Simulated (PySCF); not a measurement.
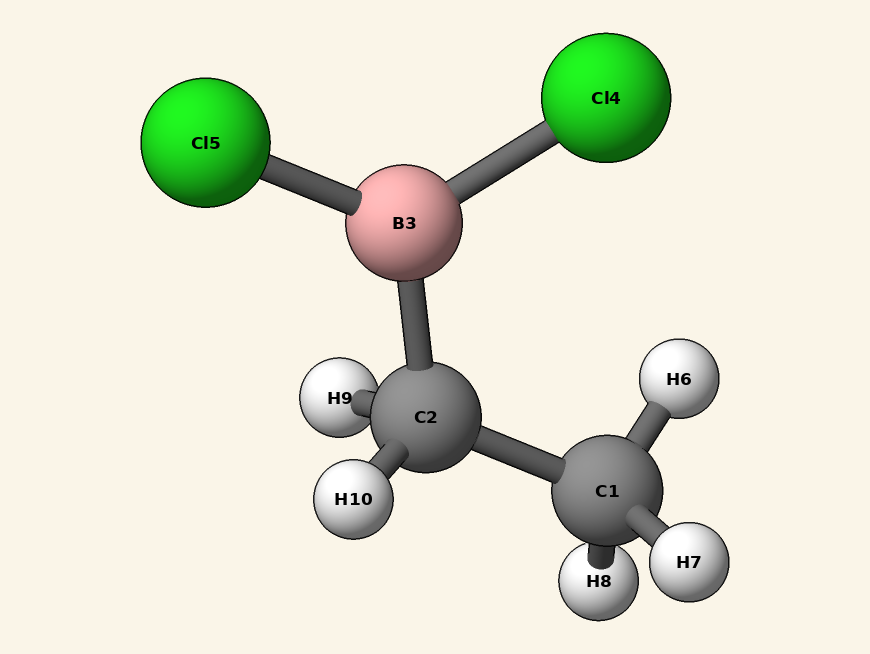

The questions are on isotropic NMR shieldings of the C atoms. Geometry: a frame of a GFN2-xTB molecular-dynamics simulation, not a minimum. Properties computed with GIAO PBE0/pcSseg-1 NMR shielding, non-relativistic, gas phase (PySCF 2.14.0).

Give the isotropic NMR shieldings of the C atoms atom by atom.

```csv
atom,σ (ppm)
C1,171.7
C2,161.3
```

Run time: the PBE0/pcSseg-1 NMR shielding run behind this (10 atoms in its input) took 20 s of wall time on one thread (processor not recorded).
